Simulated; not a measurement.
# Zr2Au: a trial structure relaxed, part 2 of 3

Where does this trial cell of Zr2Au go when cell and atoms are let free?

DFT PBE, scalar-relativistic, plane waves, PAW. The steps go on from the part before.

### 3 Coarse relaxation

input.yaml

```yaml
crystal:
  lattice:
    - [4.74599806, 0.0, 0.0]
    - [0.0, 4.74599806, 0.0]
    - [0.0, 0.0, 4.74599806]
  atoms:
    - { symbol: Zr, position: [0.25, 0.25, 0.25] }
    - { symbol: Zr, position: [0.25, 0.75, 0.75] }
    - { symbol: Zr, position: [0.75, 0.75, 0.25] }
    - { symbol: Zr, position: [0.75, 0.25, 0.75] }
    - { symbol: Au, position: [0.0, 0.0, 0.0] }
    - { symbol: Au, position: [0.5, 0.5, 0.5] }
basis:
  ecutwfc: 420
kpoints:
  mp_grid: { grid: [4, 4, 4] }
hamiltonian:
  xc: pbe
scf:
  occupations: { method: gaussian, width: 0.1 }
  lower_state_search: "off"
output:
  forces: true
  stress: true
  eigenvalues: true
relax:
  adjacent_minimum: "off"
  f_tol: 0.04
  max_steps: 70
  cell: { stress_tol: 0.4 }
```

Run with:

```
> dft run input.yaml --threads 1 --pin off --max-ram 2048MiB --backend cpu --events-out ev --progress --plain --runs-dir out
```

The program printed:

```text
Warning: RAYON_NUM_THREADS=1 ignored (pool sized by the plan → 1); use --threads N
Engine: dft, aarch64-unknown-linux-gnu
Pseudopotentials: kind: paw
Pseudopotential: Zr, paw, valence charge 12, recommended cutoff 420 eV (normal), Zr.paw
Pseudopotential: Au, paw, valence charge 19, recommended cutoff 420 eV (normal), Au.paw
Functional definition: PBE
  parameter kappa = 0.804
  parameter beta = 0.06672455060314922
  exchange = pbe_x(kappa = kappa, mu = beta*pi^2/3)
  correlation = pbe_c(beta = beta)
Crystal: 6 atoms, lattice volume = 106.901 Å³
Basis set: ecut = 420 eV, 2103 PW (Γ), exchange–correlation on 64×64×64 points (8 copies of the dense FFT grid, shifted against one another)
Bands: 52, of which v1, the nominal top of the filled ones, is band 43 counted from 1 (42 counted from 0)
Symmetry: 48 space group operations
Space group: Pn-3m (ITA 224), of the structure as read, at distance tolerance 4.7e-5 Å
k-points: 10 of 64
Non-local potential: Zr, projectors of the file, l = 0: 3, l = 1: 2, l = 2: 2, l = 3: 2
Non-local potential: Au, projectors of the file, l = 0: 3, l = 1: 2, l = 2: 2, l = 3: 1
PAW form: soft (Blöchl's): semilocal exchange-correlation on the pseudo side does not see the compensation charge
PAW one-centre angular grid: Zr, 590 points (default); XC on 64 Gauss nodes
PAW one-centre angular grid: Au, 590 points (default); XC on 64 Gauss nodes
Initial density: superposition of atomic densities (neutral atoms: chi_scale 0, normalization atom), corrected by the library's trained network
Initial wavefunctions: pseudopotential atomic-orbital guess
Functional: x = pbe(κ = 0.804, μ = 0.2195149727645171), c = pbe(β = 0.06672455060314922)
SCF iter   1: F=—  HF=-42999.573437 eV  |F-HF|=—  |Δ(HF+E_count)|=         —  Δρ=1.88e-2  dr2=3.09e-1  ethr=1.77e-3  ⟨swp⟩=5.7  Hψ=1887  notcnv=0
preconditioner: auto → Resta (q_TF=auto, 2.631 Å⁻¹)  ε∞=9.5  [insulator: Δε(μ)=0.117 eV  Ē_g=7.606 eV  σ=0.100 eV  W_gap=0.50  n_scr=26 (ndim 8)  ℏωp=22.1 eV  f_vac=0.000  D(μ)=4.19/eV (n_scr^D=32)  ε∞_Penn≈9.5]
SCF iter   2: F=—  HF=-42999.500358 eV  |F-HF|=—  |Δ(HF+E_count)|=   7.31e-2  Δρ=9.61e-3  dr2=7.97e-2  ethr=3.59e-4  ⟨swp⟩=1.0  Hψ=600  notcnv=0
SCF iter   3: F=—  HF=-42999.485572 eV  |F-HF|=—  |Δ(HF+E_count)|=   1.48e-2  Δρ=1.51e-3  dr2=2.51e-3  ethr=9.27e-5  ⟨swp⟩=2.8  Hψ=858  notcnv=0
SCF iter   4: F=—  HF=-42999.485456 eV  |F-HF|=—  |Δ(HF+E_count)|=   1.16e-4  Δρ=3.21e-4  dr2=1.34e-4  ethr=2.91e-6  ⟨swp⟩=1.1  Hψ=503  notcnv=0
SCF iter   5: F=—  HF=-42999.485440 eV  |F-HF|=—  |Δ(HF+E_count)|=   1.67e-5  Δρ=7.18e-5  dr2=5.83e-6  ethr=1.55e-7  ⟨swp⟩=2.4  Hψ=660  notcnv=0
SCF iter   6: F=—  HF=-42999.485581 eV  |F-HF|=—  |Δ(HF+E_count)|=   1.42e-4  Δρ=1.98e-5  dr2=3.98e-7  ethr=6.78e-9  ⟨swp⟩=2.0  Hψ=916  notcnv=0  defer=4
SCF iter   7: F=-42999.485581 eV  HF=-42999.485581 eV  |F-HF|=6.72e-9  |Δ(HF+E_count)|=   5.75e-8  Δρ=4.19e-6  dr2=1.70e-8  ethr=1.16e-10  ⟨swp⟩=9.1  Hψ=1939  notcnv=0
SCF 1 converged in 7 iterations: F = -42999.485581 eV  dr2 = 1.70e-8
relax step   1: F+E_penalty+E_count = -42999.48558135 eV  Δ(F+E_penalty+E_count) = +0.000e0 eV  max|allowed force component| = 1.542e-18 eV/Å  Δτ_max = 0.0000 Å  P = +154.189 GPa  Ω = 106.901 Å³  (7 SCF iters, dr2 threshold 1.00e-7 eV, accepted)
Crystal: 6 atoms, lattice volume = 123.310 Å³
Basis set: ecut = 420 eV, 2469 PW (Γ), exchange–correlation on 64×64×64 points (8 copies of the dense FFT grid, shifted against one another)
Initial density: handed on by an earlier stage of this run
Initial wavefunctions: those handed on with the density
iter 1 solved again at ethr=1.78e-3 eV; its pass at ethr=3.10e-3 eV (dr2=1.53e0 eV) is discarded
SCF iter   1: F=—  HF=-43012.178492 eV  |F-HF|=—  |Δ(HF+E_count)|=         —  Δρ=2.41e-2  dr2=1.54e0  ethr=1.78e-3  ⟨swp⟩=1.1  Hψ=2690  notcnv=0
preconditioner: auto → Kerker (q_TF=auto, 2.569 Å⁻¹)  [metal: Δε(μ)=0.059 eV  Ē_g=7.356 eV  σ=0.100 eV  W_gap=0.30  n_scr=32 (ndim 8)  ℏωp=20.6 eV  f_vac=0.000  D(μ)=9.39/eV (n_scr^D=92)]
SCF iter   2: F=—  HF=-43011.839159 eV  |F-HF|=—  |Δ(HF+E_count)|=   3.39e-1  Δρ=1.18e-2  dr2=3.09e-1  ethr=1.78e-3  ⟨swp⟩=2.1  Hψ=798  notcnv=0
SCF iter   3: F=—  HF=-43011.750233 eV  |F-HF|=—  |Δ(HF+E_count)|=   8.89e-2  Δρ=3.23e-3  dr2=1.74e-2  ethr=3.59e-4  ⟨swp⟩=2.2  Hψ=834  notcnv=0  defer=12
SCF iter   4: F=—  HF=-43011.745453 eV  |F-HF|=—  |Δ(HF+E_count)|=   4.78e-3  Δρ=6.66e-4  dr2=6.38e-4  ethr=2.02e-5  ⟨swp⟩=2.1  Hψ=933  notcnv=0  defer=12
SCF iter   5: F=—  HF=-43011.745312 eV  |F-HF|=—  |Δ(HF+E_count)|=   1.41e-4  Δρ=1.84e-4  dr2=4.73e-5  ethr=7.42e-7  ⟨swp⟩=2.6  Hψ=696  notcnv=0  defer=12
SCF iter   6: F=—  HF=-43011.745619 eV  |F-HF|=—  |Δ(HF+E_count)|=   3.07e-4  Δρ=4.03e-5  dr2=2.88e-6  ethr=5.50e-8  ⟨swp⟩=2.0  Hψ=690  notcnv=0  defer=14
SCF iter   7: F=-43011.745619 eV  HF=-43011.745619 eV  |F-HF|=7.30e-9  |Δ(HF+E_count)|=   3.04e-7  Δρ=8.33e-6  dr2=8.80e-8  ethr=6.98e-10  ⟨swp⟩=8.7  Hψ=1990  notcnv=0
SCF 2 converged in 7 iterations: F = -43011.745619 eV  dr2 = 8.80e-8
relax step   2: F+E_penalty+E_count = -43011.74561869 eV  Δ(F+E_penalty+E_count) = -1.226e1 eV  max|allowed force component| = 1.156e-17 eV/Å  Δτ_max = 0.0000 Å  P = +91.127 GPa  Ω = 123.310 Å³  energy of the carried Pulay correction = -1.456e-2 eV  (7 SCF iters, dr2 threshold 6.00e-7 eV, accepted)
Crystal: 6 atoms, lattice volume = 141.318 Å³
Basis set: ecut = 420 eV, 2777 PW (Γ), exchange–correlation on 64×64×64 points (8 copies of the dense FFT grid, shifted against one another)
iter 1 solved again at ethr=1.35e-3 eV; its pass at ethr=3.10e-3 eV (dr2=1.16e0 eV) is discarded
SCF iter   1: F=—  HF=-43019.812519 eV  |F-HF|=—  |Δ(HF+E_count)|=         —  Δρ=1.92e-2  dr2=1.17e0  ethr=1.35e-3  ⟨swp⟩=1.1  Hψ=2813  notcnv=0
preconditioner: auto → Kerker (q_TF=auto, 2.512 Å⁻¹)  [metal: Δε(μ)=0.051 eV  Ē_g=6.646 eV  σ=0.100 eV  W_gap=0.27  n_scr=32 (ndim 8)  ℏωp=19.3 eV  f_vac=0.000  D(μ)=6.84/eV (n_scr^D=80)]
SCF iter   2: F=—  HF=-43019.556246 eV  |F-HF|=—  |Δ(HF+E_count)|=   2.56e-1  Δρ=9.33e-3  dr2=2.19e-1  ethr=1.35e-3  ⟨swp⟩=2.0  Hψ=800  notcnv=0
preconditioner: auto → Resta (q_TF=auto, 2.512 Å⁻¹)  ε∞=10.0  [insulator: Δε(μ)=0.131 eV  Ē_g=6.401 eV  σ=0.100 eV  W_gap=0.64  n_scr=32 (ndim 8)  ℏωp=19.3 eV  f_vac=0.000  D(μ)=7.14/eV (n_scr^D=80)  ε∞_Penn≈10.0]
SCF iter   3: F=—  HF=-43019.492859 eV  |F-HF|=—  |Δ(HF+E_count)|=   6.34e-2  Δρ=2.40e-3  dr2=1.10e-2  ethr=2.55e-4  ⟨swp⟩=2.0  Hψ=783  notcnv=0  defer=6
SCF iter   4: F=—  HF=-43019.489877 eV  |F-HF|=—  |Δ(HF+E_count)|=   2.98e-3  Δρ=4.62e-4  dr2=3.42e-4  ethr=1.28e-5  ⟨swp⟩=2.0  Hψ=927  notcnv=0  defer=6
SCF iter   5: F=—  HF=-43019.489696 eV  |F-HF|=—  |Δ(HF+E_count)|=   1.82e-4  Δρ=1.18e-4  dr2=2.25e-5  ethr=3.98e-7  ⟨swp⟩=2.2  Hψ=696  notcnv=0  defer=6
SCF iter   6: F=—  HF=-43019.489693 eV  |F-HF|=—  |Δ(HF+E_count)|=   2.55e-6  Δρ=2.53e-5  dr2=1.27e-6  ethr=2.61e-8  ⟨swp⟩=2.0  Hψ=686  notcnv=0  defer=6
SCF iter   7: F=-43019.489693 eV  HF=-43019.489693 eV  |F-HF|=1.97e-8  |Δ(HF+E_count)|=   1.35e-7  Δρ=6.14e-6  dr2=5.31e-8  ethr=6.98e-10  ⟨swp⟩=9.3  Hψ=1999  notcnv=0
SCF 3 converged in 7 iterations: F = -43019.489693 eV  dr2 = 5.31e-8
relax step   3: F+E_penalty+E_count = -43019.48969296 eV  Δ(F+E_penalty+E_count) = -7.744e0 eV  max|allowed force component| = 4.163e-17 eV/Å  Δτ_max = 0.0000 Å  P = +50.170 GPa  Ω = 141.318 Å³  energy of the carried Pulay correction = -2.835e-2 eV  (7 SCF iters, dr2 threshold 6.00e-7 eV, accepted)
[... from here on, the SCF cycles and remarks between the steps are left out ...]
relax step   4: F+E_penalty+E_count = -43023.82755288 eV  Δ(F+E_penalty+E_count) = -4.338e0 eV  max|allowed force component| = 5.089e-17 eV/Å  Δτ_max = 0.0000 Å  P = +22.957 GPa  Ω = 160.998 Å³  energy of the carried Pulay correction = -4.134e-2 eV  (7 SCF iters, dr2 threshold 6.00e-7 eV, accepted)
relax step   5: F+E_penalty+E_count = -43025.56107269 eV  Δ(F+E_penalty+E_count) = -1.734e0 eV  max|allowed force component| = 2.043e-17 eV/Å  Δτ_max = 0.0000 Å  P = +4.541 GPa  Ω = 182.350 Å³  energy of the carried Pulay correction = -5.350e-2 eV  (7 SCF iters, dr2 threshold 6.00e-7 eV, accepted)
relax step   6: F+E_penalty+E_count = -43025.65192312 eV  Δ(F+E_penalty+E_count) = -9.085e-2 eV  max|allowed force component| = 3.469e-17 eV/Å  Δτ_max = 0.0000 Å  P = +0.416 GPa  Ω = 188.507 Å³  energy of the carried Pulay correction = -5.669e-2 eV  (6 SCF iters, dr2 threshold 6.00e-7 eV, accepted)
relax step   7: F+E_penalty+E_count = -43025.65244411 eV  Δ(F+E_penalty+E_count) = -5.210e-4 eV  max|allowed force component| = 2.833e-17 eV/Å  Δτ_max = 0.0000 Å  P = +0.006 GPa  Ω = 189.152 Å³  energy of the carried Pulay correction = -5.702e-2 eV  (6 SCF iters, dr2 threshold 4.33e-7 eV, accepted)
relax step   8: F+E_penalty+E_count = -43026.30902160 eV  Δ(F+E_penalty+E_count) = -6.566e-1 eV  max|allowed force component| = 3.026e-17 eV/Å  Δτ_max = 0.0000 Å  P = +4.795 GPa  Ω = 189.152 Å³  stress off target by 4.79e0 GPa  SCF on the basis re-selected at this cell (its energy is not comparable with the rows above)  (7 SCF iters)
relax step   9: F+E_penalty+E_count = -43026.45818575 eV  Δ(F+E_penalty+E_count) = -1.492e-1 eV  max|allowed force component| = 4.106e-17 eV/Å  Δτ_max = 0.0000 Å  P = +1.628 GPa  Ω = 196.805 Å³  energy of the carried Pulay correction = -1.614e-3 eV  (6 SCF iters, dr2 threshold 6.00e-7 eV, accepted)
relax step  10: F+E_penalty+E_count = -43026.47967570 eV  Δ(F+E_penalty+E_count) = -2.149e-2 eV  max|allowed force component| = 2.544e-17 eV/Å  Δτ_max = 0.0000 Å  P = -0.200 GPa  Ω = 202.077 Å³  energy of the carried Pulay correction = -2.891e-3 eV  (6 SCF iters, dr2 threshold 6.00e-7 eV, accepted)
iter 1 solved again at ethr=2.89e-6 eV; its pass at ethr=3.10e-3 eV (dr2=2.49e-3 eV) is discarded
SCF iter   1: F=—  HF=-43026.481654 eV  |F-HF|=—  |Δ(HF+E_count)|=         —  Δρ=1.56e-4  dr2=3.65e-6  ethr=2.89e-6  ⟨swp⟩=3.4  Hψ=2790  notcnv=0
eigensolver tolerance schedule: the retry pair's looser diagonalisation over-reported the residual by 680.75 of it (diagonalisation noise at 1.75 of the residual, at the tolerance the schedule requests for it); recorded, not acted on — ethr = c·dr2/N_el stays at c = 1.0e-1
preconditioner: auto → Kerker (q_TF=auto, 2.366 Å⁻¹)  [metal: Δε(μ)=0.042 eV  Ē_g=4.708 eV  σ=0.100 eV  W_gap=0.23  n_scr=32 (ndim 8)  ℏωp=16.1 eV  f_vac=0.000  D(μ)=11.31/eV (n_scr^D=92)]
SCF iter   2: F=—  HF=-43026.481901 eV  |F-HF|=—  |Δ(HF+E_count)|=   2.47e-4  Δρ=7.89e-5  dr2=9.16e-7  ethr=4.24e-9  ⟨swp⟩=2.4  Hψ=959  notcnv=0
SCF iter   3: F=—  HF=-43026.481975 eV  |F-HF|=—  |Δ(HF+E_count)|=   7.39e-5  Δρ=8.31e-6  dr2=1.74e-8  ethr=1.07e-9  ⟨swp⟩=2.0  Hψ=880  notcnv=0
iter 4 did not close the SCF: its close was put off for the readings that it lacked (scf_convergence_deferred on its scf_iter line)
SCF iter   4: F=-43026.481976 eV  HF=-43026.481976 eV  |F-HF|=2.47e-9  |Δ(HF+E_count)|=   6.23e-7  Δρ=9.53e-7  dr2=1.91e-9  ethr=2.03e-11  ⟨swp⟩=2.0  Hψ=957  notcnv=0
iter 5 did not close the SCF: its close was put off for the readings that it lacked (scf_convergence_deferred on its scf_iter line)
SCF iter   5: F=-43026.481976 eV  HF=-43026.481976 eV  |F-HF|=7.28e-12  |Δ(HF+E_count)|=   2.57e-9  Δρ=2.61e-7  dr2=2.50e-10  ethr=2.22e-12  ⟨swp⟩=2.2  Hψ=916  notcnv=0
SCF iter   6: F=-43026.481976 eV  HF=-43026.481976 eV  |F-HF|=2.18e-11  |Δ(HF+E_count)|=  2.18e-11  Δρ=8.65e-8  dr2=1.77e-11  ethr=1.00e-12  ⟨swp⟩=2.8  Hψ=1321  notcnv=0
SCF 11 converged in 6 iterations: F = -43026.481976 eV  dr2 = 1.77e-11
relax step  11: F+E_penalty+E_count = -43026.48197551 eV  Δ(F+E_penalty+E_count) = -2.300e-3 eV  max|allowed force component| = 2.544e-17 eV/Å  Δτ_max = 0.0000 Å  P = -0.215 GPa  Ω = 202.077 Å³  stress off target by 2.15e-1 GPa  SCF on the basis re-selected at this cell (its energy is not comparable with the rows above)  (6 SCF iters)
basis re-selected at this cell: Δ(F+E_penalty+E_count) = -2.300e-3 eV, ΔP = -0.015 GPa vs the last step (what re-selecting the basis moved, of the pressure what is left beyond the Pulay correction that the steps carried, after the strain that the cell walked since its last selection, with what the two solves' SCF thresholds leave and, on support functions, any second-order correction that the steps lacked; it is no measure of the basis error at this ecutwfc). This SCF's stress stands 2.15e-1 GPa from its target on what of the cell is left free (relax.cell.stress_tol is 4.00e-1 GPa) and its largest allowed force component is 2.54e-17 eV/Å (relax.f_tol is 4.00e-2 eV/Å): within both
SCF converged after 6 iterations
Free energy (F): -43026.481976 eV
Harris-Foulkes:  -43026.481976 eV  (|F-HF|=2.18e-11)
Internal energy: -43026.425434 eV  (E = F + TS)
E sigma→0 (E₀):  -43026.453705 eV
Entropy (-TS):   -0.056542 eV (-9.424 meV/atom)
Fermi energy:    8.895611 eV
--- Per-component energies (eV) ---
  E_band       = -1579.852356
  E_kinetic    = 2525.203820
  E_local      = -10438.872751  (includes V_loc(G=0)·N_el)
  E_nonlocal   = 459.195818
  E_hartree    = 4109.012516
  E_xc         = -1094.005620
  E_vxc        = -1302.348912  (∫ρ·V_xc dr)
  E_paw        = -31225.723110  (= ΣΔE_a)
  E_vpaw       = -1041.058164  (= ΣTr[D̂ρ^β])
  E_aug_tail   = 0.002859  (compensation charges beyond the density's cutoff)
  E_ewald      = -7361.238965
  E_smearing   = -0.056542  (= −TS)
  E_closure    = 0.000000  (closes the sum)
  Σ components = -43026.481976   (vs F -43026.481976, Δ=0.00e0)
--- Forces (eV/Å), atoms counted from 1 ---
  atom   1  Zr     0.00000000    -0.00000000     0.00000000
  atom   2  Zr    -0.00000000     0.00000000     0.00000000
  atom   3  Zr     0.00000000    -0.00000000     0.00000000
  atom   4  Zr    -0.00000000    -0.00000000     0.00000000
  atom   5  Au     0.00000000    -0.00000000     0.00000000
  atom   6  Au    -0.00000000     0.00000000    -0.00000000
  max |Σ_I F_I| component: 1.73e-18 eV/Å
--- Stress (GPa, compression-positive) ---
       -0.214884       0.000000       0.000000
        0.000000      -0.214884      -0.000000
        0.000000      -0.000000      -0.214884
  P = ⅓ Tr σ = -0.2149 GPa (-2.149 kbar)
--- Band table (eV; the first three rows and the last of 10) ---
  k-point 0: bands = ["-98.0729", "-98.0729", "-49.4928", "-49.4928", "-49.4928", "-49.4909", "-49.4909", "-49.4909", "-41.0817", "-41.0706", "-41.0706", "-41.0706", "-19.1495", "-19.0922", "-19.0922", "-19.0782", "-19.0782", "-19.0782", "-19.0561", "-19.0561", "-19.0561", "-19.0435", "-19.0435", "-19.0435", "2.6802", "2.6802", "2.6802", "2.6897", "2.9713", "2.9713", "3.4147", "3.4147", "3.6565", "3.6565", "3.6565", "5.9043", "6.9234", "7.0884", "7.0884", "7.0884", "8.7732", "8.7732", "9.2991", "9.2991", "9.2991", "10.3595", "10.3595", "10.4784", "10.4784", "10.4784", "10.9277", "10.9277"]
  k-point 1: bands = ["-98.0729", "-98.0729", "-49.4928", "-49.4928", "-49.4925", "-49.4912", "-49.4909", "-49.4909", "-41.0801", "-41.0723", "-41.0706", "-41.0706", "-19.1392", "-19.0887", "-19.0870", "-19.0852", "-19.0781", "-19.0781", "-19.0614", "-19.0548", "-19.0548", "-19.0508", "-19.0449", "-19.0449", "2.7413", "2.7413", "2.7445", "2.8496", "3.0313", "3.0467", "3.3443", "3.3729", "3.5386", "3.5386", "3.6540", "5.1502", "7.1782", "7.4992", "7.4992", "7.6340", "8.7242", "8.8795", "9.0852", "9.4010", "9.4010", "9.5794", "9.7660", "9.9559", "9.9559", "10.4957", "10.5635", "10.5880"]
  k-point 2: bands = ["-98.0729", "-98.0729", "-49.4928", "-49.4928", "-49.4919", "-49.4919", "-49.4909", "-49.4909", "-41.0762", "-41.0762", "-41.0706", "-41.0706", "-19.1140", "-19.1140", "-19.0781", "-19.0781", "-19.0742", "-19.0742", "-19.0681", "-19.0681", "-19.0531", "-19.0531", "-19.0468", "-19.0468", "2.8200", "2.8200", "2.8774", "2.8774", "3.1827", "3.1827", "3.2548", "3.2548", "3.4089", "3.4089", "4.1196", "4.1196", "7.7127", "7.7127", "8.2987", "8.2987", "8.7336", "8.7336", "8.8806", "8.8806", "9.2074", "9.2074", "9.6669", "9.6669", "9.7761", "9.7761", "10.0747", "10.0747"]
  k-point 9: bands = ["-98.0729", "-98.0729", "-49.4928", "-49.4928", "-49.4928", "-49.4909", "-49.4909", "-49.4909", "-41.0781", "-41.0718", "-41.0718", "-41.0718", "-19.1523", "-19.0905", "-19.0905", "-19.0905", "-19.0734", "-19.0734", "-19.0734", "-19.0480", "-19.0480", "-19.0431", "-19.0431", "-19.0431", "2.7383", "2.7383", "2.7383", "2.9884", "2.9884", "3.3868", "3.5035", "3.5035", "3.5771", "3.5771", "3.5771", "5.4645", "6.9452", "6.9452", "6.9452", "8.6541", "8.6541", "8.6541", "8.6635", "8.6635", "8.6635", "9.3546", "9.3546", "9.3546", "10.5068", "10.5068", "10.5068", "10.6076"]
--- Relaxed structure (9 steps of the walk, 9 accepted, 2 SCFs on fresh bases) ---
  F+E_penalty+E_count = -43026.48197551 eV   max|allowed force component| = 2.544e-17 eV/Å   (the final SCF, on the basis selected at the relaxed cell)
  cell:  # Å, volume = 202.0771 Å³
    - [5.868210527092997, -1.681978818098186e-32, 6.034580492413339e-33]
    - [-1.8874113454994906e-32, 5.868210527092997, 5.7777898331617076e-34]
    - [6.29137115166497e-33, 4.49383653690355e-34, 5.868210527092997]
  atoms:
    - { symbol: Zr, position: [0.25, 0.25, 0.25] }
    - { symbol: Zr, position: [0.25, 0.7500000000000001, 0.7500000000000001] }
    - { symbol: Zr, position: [0.7500000000000001, 0.7500000000000001, 0.25] }
    - { symbol: Zr, position: [0.7500000000000001, 0.25, 0.7500000000000001] }
    - { symbol: Au, position: [1.0340276032388251e-34, -1.6440360520293681e-34, 2.7190989210589606e-35] }
    - { symbol: Au, position: [0.5, 0.5, 0.5] }
```

Wall time 54 s (1 thread of Arm Neoverse V1, shared host); peak memory 0.45 GiB.

Step by step:

| step | energy from step 1 (eV/cell) | largest force component (eV/Å) | pressure (GPa) | volume (Å³) |
| --- | --- | --- | --- | --- |
| 1 | 0.0000 | 0.0000 | 154.19 | 106.90 |
| 2 | -12.2600 | 0.0000 | 91.13 | 123.31 |
| 3 | -20.0041 | 0.0000 | 50.17 | 141.32 |
| 4 | -24.3420 | 0.0000 | 22.96 | 161.00 |
| 5 | -26.0755 | 0.0000 | 4.54 | 182.35 |
| 6 | -26.1663 | 0.0000 | 0.42 | 188.51 |
| 7 | -26.1669 | 0.0000 | 0.01 | 189.15 |
| 8 | -26.8234 | 0.0000 | 4.79 | 189.15 |
| 9 | -26.9726 | 0.0000 | 1.63 | 196.81 |
| 10 | -26.9941 | 0.0000 | -0.20 | 202.08 |
| 11 | -26.9964 | 0.0000 | -0.21 | 202.08 |

Step 1 is the start. Steps 8, 11 each repeat the geometry before them on a plane-wave basis chosen anew, so the energy can jump there without any move.

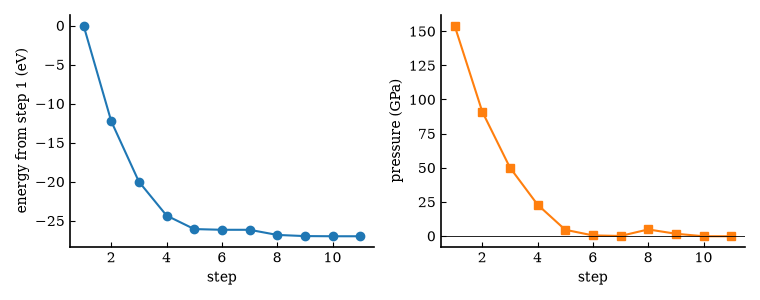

Energy and pressure along the relaxation.

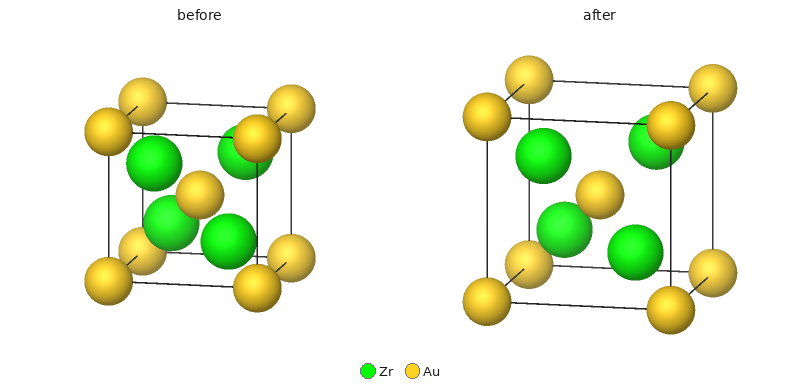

Before and after, at one scale.

|  | before | after | change |
| --- | --- | --- | --- |
| a (Å) | 4.746 | 5.868 | +23.6 % |
| b (Å) | 4.746 | 5.868 | +23.6 % |
| c (Å) | 4.746 | 5.868 | +23.6 % |
| volume (Å³/atom) | 17.82 | 33.68 | +89.0 % |
| shortest distance (Å) | 2.055 | 2.541 | +23.6 % |
| space group (0.01 Å) | Pn-3m | Pn-3m | same |

Forces and stress were held to the start's 48 operations: a distortion of lower symmetry was not tested.

(Continued in part 3 of 3.)
